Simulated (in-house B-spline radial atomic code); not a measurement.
The radon ion Rn²⁺; electrons: [Xe] 4f14 5d10 6s2 6p4 (high spin). All runs are scalar-relativistic, spin-polarised and spherical, computed with an in-house B-spline radial code (spin-free X2C). Hartree-Fock is the average over the configuration. Wanted, and plotted below: the eigenvalue (eV) of the 6p down orbital by 5 methods.

The deepest is Hartree-Fock (−27.8) and the shallowest r2SCAN (−24.1), a spread of 3.74 eV. In order (eV): Hartree-Fock (−27.8), LDA (VWN5) (−24.6), BP86 (−24.4), PW91 (−24.2), r2SCAN (−24.1). On the whole, exact exchange removes self-interaction and deepens occupied levels. The semi-empirical ionisation energy (NIST) is 29.4 eV, and minus the eigenvalue comes closest to it for Hartree-Fock.

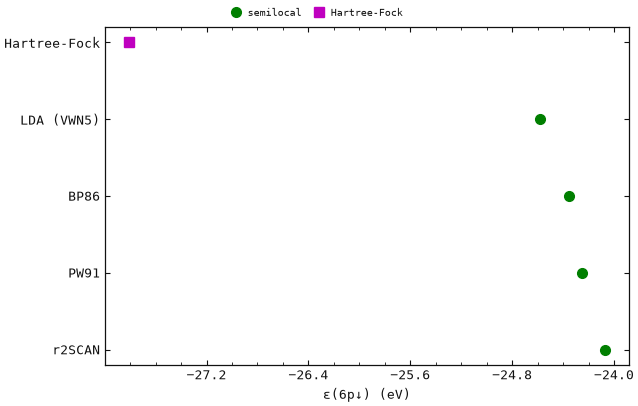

Timing: 5 timed runs behind this took 0.29 to 1.3 s of wall time each (median 0.78 s), on one thread (processor not recorded).
